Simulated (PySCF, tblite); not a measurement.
# CBr₃F: changes of charge

What do calculations give for the changes of charge of CBr₃F (`FC(Br)(Br)Br`)?

Computed with tblite 0.8.0 and PySCF 2.14.0 and routines of our own; the level stands in each step. Atoms count from 0.

## 1. The system as given

5 atoms, charge 0, multiplicity 1; geometry from: start built from the parent or by distance geometry.

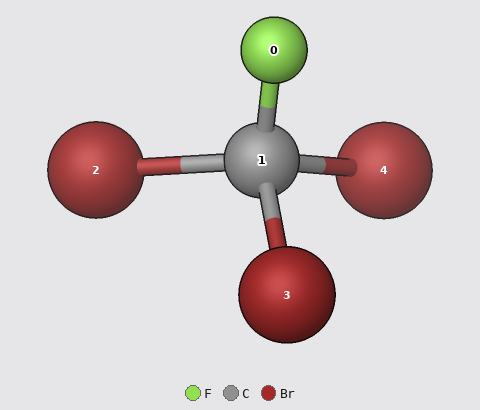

The starting geometry (fluorine green, carbon grey, bromine red).

## 2. Optimising the geometry with GFN2-xTB

Job settings and geometry (Å):

```
{"job": {"kind": "relax", "xc": "GFN2-xTB", "basis": "xTB"}, "charge": 0, "multiplicity": 1}
F      0.019300     0.022100     1.484300
C      0.003100    -0.012900     0.096300
Br     1.772600    -0.524800    -0.533400
Br    -0.419800     1.760300    -0.572200
Br    -1.358000    -1.239000    -0.509300
```

On the command line:

```console
> OMP_NUM_THREADS=1 python redox_run.py task.json out
```

The driver reads the jobs from task.json and runs them one after another.

The log of the run:

```text
step      E/eV     max force
  0    -519.29939    1.725
  1    -519.34945    0.761
  2    -519.35804    0.411
  3    -519.36013    0.203
  4    -519.36313    0.174
  5    -519.36559    0.162
  6    -519.36642    0.108
  7    -519.36678    0.055
  8    -519.36696    0.057
  9    -519.36707    0.039
 10    -519.36710    0.017
 11    -519.36713    0.019
 12    -519.36716    0.021
 13    -519.36718    0.016
 14    -519.36719    0.005
```

Relaxation path:

```tsv
step	energy from step 0 (eV)	largest force (eV/Å)
0	0.0000	1.7247
1	-0.0501	0.7613
2	-0.0586	0.4113
3	-0.0607	0.2035
4	-0.0637	0.1740
5	-0.0662	0.1617
6	-0.0670	0.1080
7	-0.0674	0.0554
8	-0.0676	0.0569
9	-0.0677	0.0391
10	-0.0677	0.0169
11	-0.0677	0.0193
12	-0.0678	0.0210
13	-0.0678	0.0163
14	-0.0678	0.0055
```

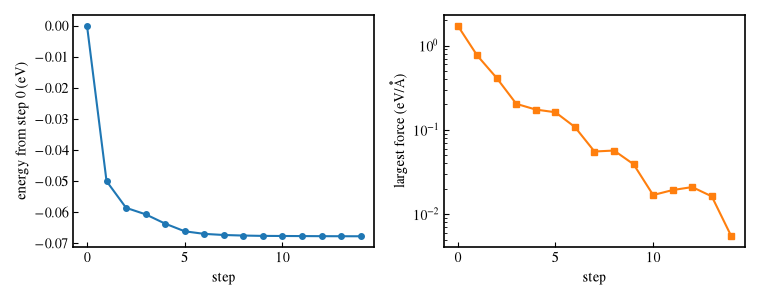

Energy and force, step by step.

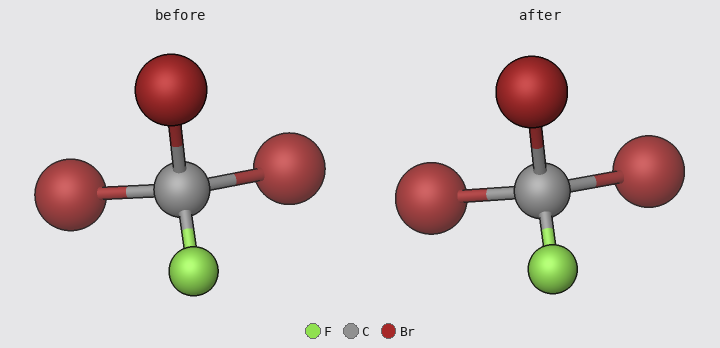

Before and after, at one scale.

Distances of close pairs at the start and the end, largest changes first:

```tsv
bond	before (Å)	after (Å)	change (Å)
F0–C1	1.389	1.324	-0.065
C1–Br4	1.929	1.947	+0.017
C1–Br3	1.942	1.946	+0.004
C1–Br2	1.947	1.947	-0.000
```

The end geometry stands in the next job.

## 3. Infrared spectrum with GFN2-xTB

Job settings and geometry (Å):

```
{"job": {"kind": "ir", "xc": "GFN2-xTB", "basis": "xTB"}, "charge": 0, "multiplicity": 1}
F      0.011530     0.025187     1.425948
C      0.004207     0.002902     0.102274
Br     1.765230    -0.543361    -0.522139
Br    -0.417377     1.787982    -0.548050
Br    -1.346345    -1.267005    -0.492404
```

The log of the run:

```text
mode    cm-1     km/mol
  1     125.3      6.31
  2     125.3      6.33
  3     181.2      5.49
  4     263.0     33.35
  5     263.2     33.58
  6     354.6      0.33
  7     590.9     31.47
  8     591.6     31.43
  9    1063.2    198.92
ZPE 21.284  H(298)-E 40.695  G(298)-E -64.769 kJ/mol  S 353.73 J/(mol K)
```

Which atoms move in the most intense modes:

```tsv
cm⁻¹	km/mol	atoms
125	6.3	Br3 36 %, Br4 30 %, Br2 27 %
125	6.3	Br2 35 %, Br4 32 %, Br3 26 %
181	5.5	Br3 29 %, Br4 29 %, Br2 29 %
263	33.4	F0 69 %, Br4 16 %, Br2 13 %
263	33.6	F0 69 %, Br3 19 %
591	31.5	C1 92 %
592	31.4	C1 92 %
1063	198.9	C1 63 %, F0 37 %
```

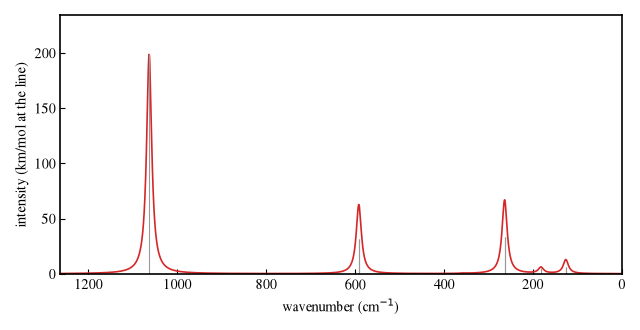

The infrared spectrum from these modes, unscaled. Lines are broadened to a width of 14 cm⁻¹ (Lorentzian).

## 4. Optimising the geometry at PBE0-D3(BJ)/def2-SVP

Job settings and geometry (Å):

```
{"job": {"xc": "PBE0", "basis": "def2-SVP", "d3": "d3bj", "grid": 1, "kind": "geom"}, "charge": 0, "multiplicity": 1}
F      0.011530     0.025187     1.425948
C      0.004207     0.002902     0.102274
Br     1.765230    -0.543361    -0.522139
Br    -0.417377     1.787982    -0.548050
Br    -1.346345    -1.267005    -0.492404
```

The log of the run:

```text
step   0  E = -7858.32096279  max force = 0.004037
step   1  E = -7858.32109845  max force = 0.002124
step   2  E = -7858.32112224  max force = 0.000808
step   3  E = -7858.32112529  max force = 0.000274
optimisation converged
```

Run time: 58 s. Hardware: 1 thread of Arm Neoverse N1, shared host.

Along the way:

```tsv
step	energy from step 0 (eV)	largest force component (eV/Å)
0	0.0000	0.2076
1	-0.0037	0.1092
2	-0.0043	0.0415
3	-0.0044	0.0141
```

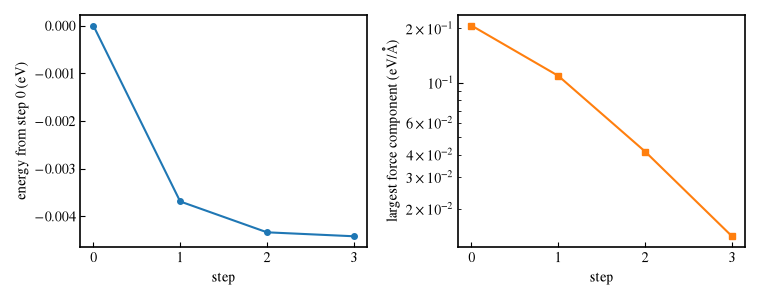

Energy and largest force along the relaxation.

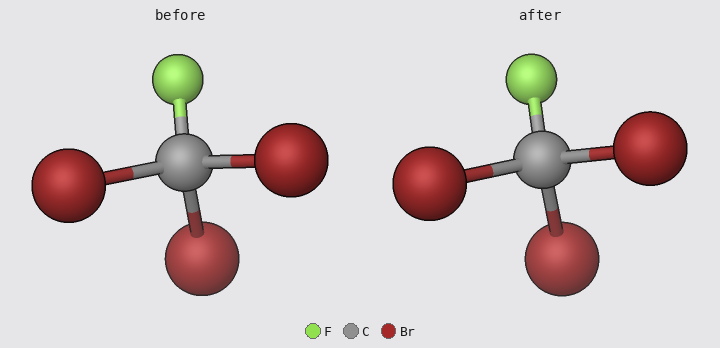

Before and after, at one scale.

Close pairs (by a distance rule), those that changed most:

```tsv
bond	before (Å)	after (Å)	change (Å)
C1–Br4	1.947	1.935	-0.012
C1–Br2	1.947	1.935	-0.011
C1–Br3	1.946	1.935	-0.011
F0–C1	1.324	1.325	+0.001
```

The next job starts from the end point, and lists it.

```tsv
at the end point	value
point group (found at 0.08 Å tolerance)	C3v
rotational constants (GHz, main isotopes)	1.082, 1.082, 0.634
dipole moment (D)	0.44
```

## 5. Harmonic vibrations (CBr₃F): PBE0-D3(BJ)/def2-SVP

Job settings and geometry (Å):

```
{"job": {"xc": "PBE0", "basis": "def2-SVP", "d3": "d3bj", "grid": 2, "kind": "hessian"}, "charge": 0, "multiplicity": 1}
F      0.017368    -0.072309     1.420566
C      0.004644    -0.004136     0.097487
Br    -0.423354     1.810352    -0.421702
Br    -1.336891    -1.229692    -0.568460
Br     1.755705    -0.498815    -0.560841
```

The log of the run:

```text
coarse grid: 32480 points
cycle   1  E = -7858.1852122918  dE = -2.480e+00  |g| = 7.654e-01  |ddm| = 2.686e+00
cycle   2  E = -7857.7938353885  dE =  3.914e-01  |g| = 1.568e+00  |ddm| = 1.784e+00
cycle   3  E = -7858.3198050861  dE = -5.260e-01  |g| = 9.290e-02  |ddm| = 1.232e+00
cycle   4  E = -7858.3201343366  dE = -3.293e-04  |g| = 6.737e-02  |ddm| = 1.226e-01
cycle   5  E = -7858.3211102829  dE = -9.759e-04  |g| = 9.549e-03  |ddm| = 6.468e-02
cycle   6  E = -7858.3211250908  dE = -1.481e-05  |g| = 8.450e-04  |ddm| = 7.816e-03
cycle   7  E = -7858.3211252681  dE = -1.772e-07  |g| = 2.320e-04  |ddm| = 1.445e-03
final grid: 62040 points
cycle   8  E = -7858.3211105591  dE = -9.197e-09  |g| = 1.942e-04  |ddm| = 5.566e-04
cycle   9  E = -7858.3211105571  dE =  2.010e-09  |g| = 2.166e-04  |ddm| = 4.628e-04
cycle  10  E = -7858.3211105690  dE = -1.192e-08  |g| = 6.674e-05  |ddm| = 2.640e-04
cycle  11  E = -7858.3211105701  dE = -1.139e-09  |g| = 2.940e-06  |ddm| = 6.192e-05
cycle  12  E = -7858.3211105701  dE =  9.095e-12  |g| = 1.769e-06  |ddm| = 3.647e-06
converged SCF energy = -7858.3211105701

mode    cm-1
  1     152.4
  2     152.5
  3     224.3
  4     314.5
  5     314.6
  6     412.1
  7     751.5
  8     751.8
  9    1167.2
ZPE 25.365  H(298)-E 43.448  G(298)-E -59.156 kJ/mol  S 344.13 J/(mol K)
```

It took 4.4 min on 1 thread of Arm Neoverse N1, shared host; peak memory 1.9 GiB.

Zero-point energy 25.36 kJ/mol (xTB gave 21.28).

## 6. Single point (CBr3F): wB97X-D3(BJ)/ma-def2-TZVP

Geometry: PBE0-D3(BJ)/def2-SVP.

Job settings and geometry (Å):

```
{"job": {"kind": "sp", "xc": "wB97X", "basis": "ma-def2-TZVP", "d3": "d3bj", "grid": 2}, "charge": 0, "multiplicity": 1}
F      0.017368    -0.072309     1.420566
C      0.004644    -0.004136     0.097487
Br    -0.423354     1.810352    -0.421702
Br    -1.336891    -1.229692    -0.568460
Br     1.755705    -0.498815    -0.560841
```

The log of the run:

```text
coarse grid: 32480 points
cycle   1  E = -7859.9795232902  dE = -2.318e+00  |g| = 1.031e+00  |ddm| = 2.178e+00
cycle   2  E = -7859.7999418654  dE =  1.796e-01  |g| = 1.471e+00  |ddm| = 1.325e+00
cycle   3  E = -7860.2143241233  dE = -4.144e-01  |g| = 1.188e-01  |ddm| = 7.506e-01
cycle   4  E = -7860.2153393075  dE = -1.015e-03  |g| = 4.797e-02  |ddm| = 8.152e-02
cycle   5  E = -7860.2157754479  dE = -4.361e-04  |g| = 6.964e-03  |ddm| = 3.926e-02
cycle   6  E = -7860.2157982171  dE = -2.277e-05  |g| = 4.955e-03  |ddm| = 1.308e-02
cycle   7  E = -7860.2158042704  dE = -6.053e-06  |g| = 7.331e-04  |ddm| = 5.584e-03
final grid: 62040 points
cycle   8  E = -7860.2157896299  dE = -3.306e-07  |g| = 5.210e-04  |ddm| = 1.836e-03
cycle   9  E = -7860.2157896733  dE = -4.348e-08  |g| = 4.980e-04  |ddm| = 7.891e-04
cycle  10  E = -7860.2157897201  dE = -4.674e-08  |g| = 8.905e-05  |ddm| = 3.003e-04
cycle  11  E = -7860.2157897247  dE = -4.615e-09  |g| = 4.461e-05  |ddm| = 1.876e-04
converged SCF energy = -7860.2157897247
```

Wall time 29 s (1 thread of Arm Neoverse N1, shared host); peak memory 0.81 GiB.

## 7. Single point (CBr₃F+ (doublet)): wB97X-D3(BJ)/ma-def2-TZVP

Geometry: PBE0-D3(BJ)/def2-SVP, that of another charge or spin state.

Job settings and geometry (Å):

```
{"job": {"kind": "sp", "xc": "wB97X", "basis": "ma-def2-TZVP", "d3": "d3bj", "grid": 2}, "charge": 1, "multiplicity": 2}
F      0.017368    -0.072309     1.420566
C      0.004644    -0.004136     0.097487
Br    -0.423354     1.810352    -0.421702
Br    -1.336891    -1.229692    -0.568460
Br     1.755705    -0.498815    -0.560841
```

The log of the run:

```text
final grid: 62040 points
cycle   1  E = -7859.8172767572  dE = -1.284e-09  |g| = 1.436e-05  |ddm| = 5.595e-05
converged SCF energy = -7859.8172767572
```

It took 3 min on 1 thread of Arm Neoverse N1, shared host; peak memory 0.83 GiB.

## 8. Relaxing the molecule with GFN2-xTB

This step treats CBr₃F+ (doublet), labelled `FC(Br)(Br)[Br+]` (the label fixes atoms and charge, not where charge and spin sit).

Job settings and geometry (Å):

```
{"job": {"kind": "relax", "xc": "GFN2-xTB", "basis": "xTB"}, "charge": 1, "multiplicity": 2}
F      0.033600    -0.078400     1.415300
C     -0.006100     0.004500     0.074500
Br    -0.405900     1.802700    -0.418500
Br    -1.339400    -1.215100    -0.589100
Br     1.752500    -0.502700    -0.549500
```

The log of the run:

```text
step      E/eV     max force
  0    -503.60512    1.917
  1    -503.66211    0.673
  2    -503.68206    0.709
  3    -503.69487    0.502
  4    -503.69959    0.082
  5    -503.69979    0.056
  6    -503.70028    0.082
  7    -503.70057    0.073
  8    -503.70070    0.031
  9    -503.70072    0.013
 10    -503.70073    0.016
 11    -503.70074    0.016
 12    -503.70074    0.009
```

Step by step:

```tsv
step	energy from step 0 (eV)	largest force (eV/Å)
0	0.0000	1.9173
1	-0.0570	0.6734
2	-0.0769	0.7090
3	-0.0897	0.5019
4	-0.0945	0.0815
5	-0.0947	0.0556
6	-0.0952	0.0822
7	-0.0955	0.0732
8	-0.0956	0.0309
9	-0.0956	0.0125
10	-0.0956	0.0159
11	-0.0956	0.0163
12	-0.0956	0.0091
```

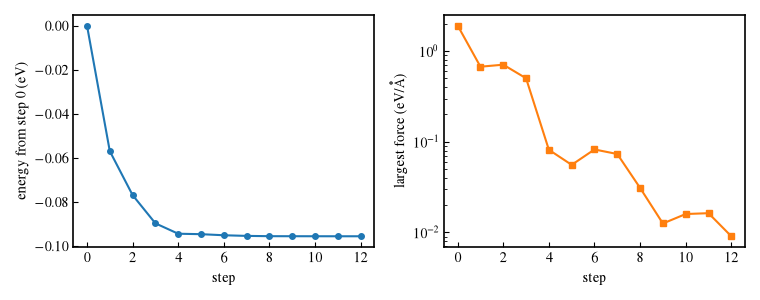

Energy and force, step by step.

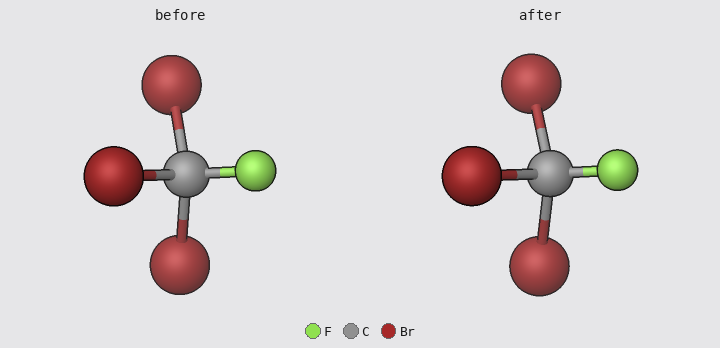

Before and after, at one scale.

Distances of close pairs at the start and the end, largest changes first:

```tsv
bond	before (Å)	after (Å)	change (Å)
C1–Br2	1.907	1.979	+0.072
C1–Br3	1.925	1.979	+0.054
F0–C1	1.344	1.291	-0.053
C1–Br4	1.934	1.979	+0.045
```

The next job starts from the end point, and lists it.

## 9. Vibrational analysis with GFN2-xTB

Job settings and geometry (Å):

```
{"job": {"kind": "ir", "xc": "GFN2-xTB", "basis": "xTB"}, "charge": 1, "multiplicity": 2}
F      0.015522    -0.078903     1.432294
C      0.008132    -0.006836     0.143154
Br    -0.413064     1.835047    -0.444850
Br    -1.353334    -1.228609    -0.610707
Br     1.777460    -0.509594    -0.587211
```

The log of the run:

```text
mode    cm-1     km/mol
  1      85.6      0.94
  2      85.9      0.99
  3     159.3      4.07
  4     239.7     54.27
  5     239.8     54.79
  6     329.3      0.41
  7     462.1     19.87
  8     462.8     19.67
  9    1182.2    218.36
ZPE 19.420  H(298)-E 40.004  G(298)-E -69.676 kJ/mol  S 367.87 J/(mol K)
```

Which atoms move in the most intense modes:

```tsv
cm⁻¹	km/mol	atoms
86	0.9	Br2 34 %, Br3 33 %, Br4 25 %
86	1.0	Br4 36 %, Br3 29 %, Br2 27 %
159	4.1	Br4 30 %, Br3 30 %, Br2 29 %
240	54.3	F0 61 %, Br2 21 %
240	54.8	F0 61 %, Br3 16 %, Br4 15 %
462	19.9	C1 85 %, F0 13 %
463	19.7	C1 85 %, F0 13 %
1182	218.4	C1 61 %, F0 39 %
```

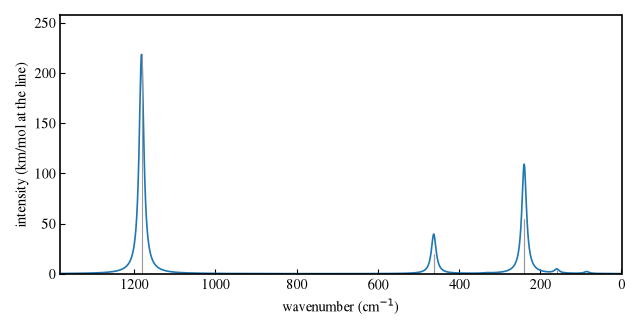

The infrared spectrum from these modes, unscaled. Lines are broadened to a width of 14 cm⁻¹ (Lorentzian).

## 10. Optimising the geometry at PBE0-D3(BJ)/def2-SVP

This step treats CBr3F+ (doublet), labelled `FC(Br)(Br)[Br+]` (the label fixes atoms and charge, not where charge and spin sit).

Job settings and geometry (Å):

```
{"job": {"xc": "PBE0", "basis": "def2-SVP", "d3": "d3bj", "grid": 1, "kind": "geom"}, "charge": 1, "multiplicity": 2}
F      0.015522    -0.078903     1.432294
C      0.008132    -0.006836     0.143154
Br    -0.413064     1.835047    -0.444850
Br    -1.353334    -1.228609    -0.610707
Br     1.777460    -0.509594    -0.587211
```

The log of the run:

```text
step   0  E = -7857.94031667  max force = 0.018749
step   1  E = -7857.94281967  max force = 0.010053
step   2  E = -7857.94335397  max force = 0.005135
step   3  E = -7857.94356752  max force = 0.000306
step   4  E = -7857.94356813  max force = 0.000051
optimisation converged
```

Run time: 2.1 min. Hardware: 1 thread of Arm Neoverse N1, shared host.

Along the way:

```tsv
step	energy from step 0 (eV)	largest force component (eV/Å)
0	0.0000	0.9641
1	-0.0681	0.5169
2	-0.0826	0.2641
3	-0.0885	0.0157
4	-0.0885	0.0026
```

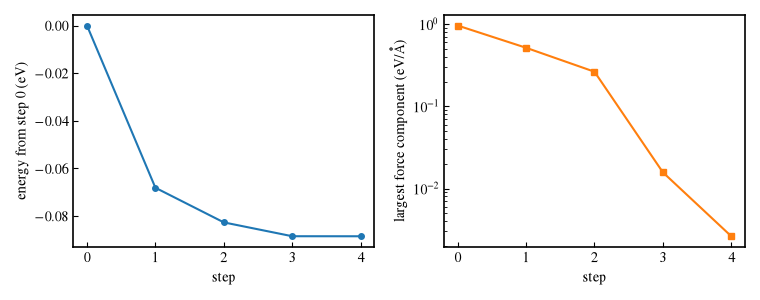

Energy and force, step by step.

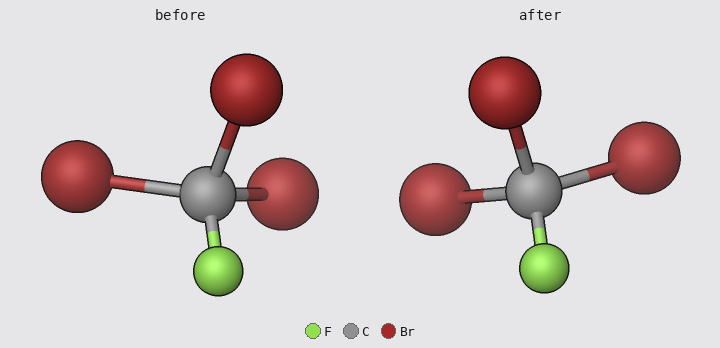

The geometry before (left) and after (right).

Distances of close pairs at the start and the end, largest changes first:

```tsv
bond	before (Å)	after (Å)	change (Å)
C1–Br4	1.979	1.924	-0.055
C1–Br2	1.979	1.924	-0.054
C1–Br3	1.979	1.924	-0.054
F0–C1	1.291	1.300	+0.009
```

The end geometry stands in the next job.

```tsv
at the end point	value
point group (found at 0.08 Å tolerance)	C3v
rotational constants (GHz, main isotopes)	1.112, 1.109, 0.661
⟨S²⟩	0.753
```

## 11. Harmonic vibrations (CBr3F+ (doublet), FC(Br)(Br)[Br+]): PBE0-D3(BJ)/def2-SVP

Job settings and geometry (Å):

```
{"job": {"xc": "PBE0", "basis": "def2-SVP", "d3": "d3bj", "grid": 2, "kind": "hessian"}, "charge": 1, "multiplicity": 2}
F      0.017317    -0.083309     1.436522
C      0.008940    -0.006745     0.138401
Br    -1.258291     1.309628    -0.465238
Br    -0.476390    -1.696023    -0.645054
Br     1.743067     0.487606    -0.531915
```

The log of the run:

```text
coarse grid: 32480 points
cycle   1  E = -7857.7865292360  dE = -2.005e+00  |g| = 5.797e-01  |ddm| = 2.020e+00
cycle   2  E = -7857.3953210185  dE =  3.912e-01  |g| = 1.143e+00  |ddm| = 1.368e+00
cycle   3  E = -7857.9418660195  dE = -5.465e-01  |g| = 8.105e-02  |ddm| = 8.947e-01
cycle   4  E = -7857.9428281177  dE = -9.621e-04  |g| = 4.317e-02  |ddm| = 1.069e-01
cycle   5  E = -7857.9434959086  dE = -6.678e-04  |g| = 1.455e-02  |ddm| = 4.553e-02
cycle   6  E = -7857.9435666307  dE = -7.072e-05  |g| = 1.562e-03  |ddm| = 1.210e-02
cycle   7  E = -7857.9435679632  dE = -1.332e-06  |g| = 4.241e-04  |ddm| = 2.425e-03
final grid: 62040 points
cycle   8  E = -7857.9435672994  dE =  2.577e-07  |g| = 8.200e-04  |ddm| = 1.976e-03
cycle   9  E = -7857.9435658557  dE =  1.444e-06  |g| = 1.728e-03  |ddm| = 3.947e-03
cycle  10  E = -7857.9435677164  dE = -1.861e-06  |g| = 7.738e-05  |ddm| = 2.788e-03
cycle  11  E = -7857.9435677201  dE = -3.698e-09  |g| = 3.202e-05  |ddm| = 1.164e-04
cycle  12  E = -7857.9435677219  dE = -1.843e-09  |g| = 1.837e-05  |ddm| = 1.304e-04
cycle  13  E = -7857.9435677226  dE = -7.276e-10  |g| = 8.836e-06  |ddm| = 9.477e-05
cycle  14  E = -7857.9435677228  dE = -1.855e-10  |g| = 6.187e-06  |ddm| = 4.284e-05
cycle  15  E = -7857.9435677230  dE = -1.892e-10  |g| = 4.206e-06  |ddm| = 5.342e-05
cycle  16  E = -7857.9435677232  dE = -1.583e-10  |g| = 2.030e-06  |ddm| = 6.804e-05
cycle  17  E = -7857.9435677232  dE = -4.002e-11  |g| = 1.239e-06  |ddm| = 4.411e-05
converged SCF energy = -7857.9435677232

mode    cm-1
  1      44.5
  2      50.5
  3     216.9
  4     313.7
  5     314.3
  6     418.5
  7     632.5
  8     633.6
  9    1249.1
ZPE 23.168  H(298)-E 42.567  G(298)-E -64.663 kJ/mol  S 359.65 J/(mol K)
```

Wall time 8.4 min (1 thread of Arm Neoverse N1, shared host); peak memory 2.4 GiB.

Zero-point energy 23.17 kJ/mol (xTB gave 19.42).

## 12. Single point (CBr3F): wB97X-D3(BJ)/ma-def2-TZVP

Geometry: PBE0-D3(BJ)/def2-SVP, that of another charge or spin state.

Job settings and geometry (Å):

```
{"job": {"kind": "sp", "xc": "wB97X", "basis": "ma-def2-TZVP", "d3": "d3bj", "grid": 2}, "charge": 0, "multiplicity": 1}
F      0.017317    -0.083309     1.436522
C      0.008940    -0.006745     0.138401
Br    -1.258291     1.309628    -0.465238
Br    -0.476390    -1.696023    -0.645054
Br     1.743067     0.487606    -0.531915
```

The log of the run:

```text
coarse grid: 32480 points
cycle   1  E = -7859.9839762476  dE = -2.229e+00  |g| = 1.020e+00  |ddm| = 2.196e+00
cycle   2  E = -7859.8211785970  dE =  1.628e-01  |g| = 1.427e+00  |ddm| = 1.314e+00
cycle   3  E = -7860.2126436694  dE = -3.915e-01  |g| = 1.160e-01  |ddm| = 7.408e-01
cycle   4  E = -7860.2136242260  dE = -9.806e-04  |g| = 4.705e-02  |ddm| = 8.077e-02
cycle   5  E = -7860.2140397482  dE = -4.155e-04  |g| = 7.196e-03  |ddm| = 3.897e-02
cycle   6  E = -7860.2140610462  dE = -2.130e-05  |g| = 4.864e-03  |ddm| = 1.240e-02
cycle   7  E = -7860.2140670051  dE = -5.959e-06  |g| = 7.343e-04  |ddm| = 5.780e-03
final grid: 62040 points
cycle   8  E = -7860.2140446848  dE = -3.262e-07  |g| = 5.032e-04  |ddm| = 1.930e-03
cycle   9  E = -7860.2140447302  dE = -4.536e-08  |g| = 4.670e-04  |ddm| = 7.915e-04
cycle  10  E = -7860.2140447699  dE = -3.973e-08  |g| = 8.823e-05  |ddm| = 2.815e-04
cycle  11  E = -7860.2140447743  dE = -4.422e-09  |g| = 4.368e-05  |ddm| = 1.914e-04
converged SCF energy = -7860.2140447743
```

Wall time 29 s (1 thread of Arm Neoverse N1, shared host); peak memory 0.8 GiB.

(Part 1 of 3 ends here.)
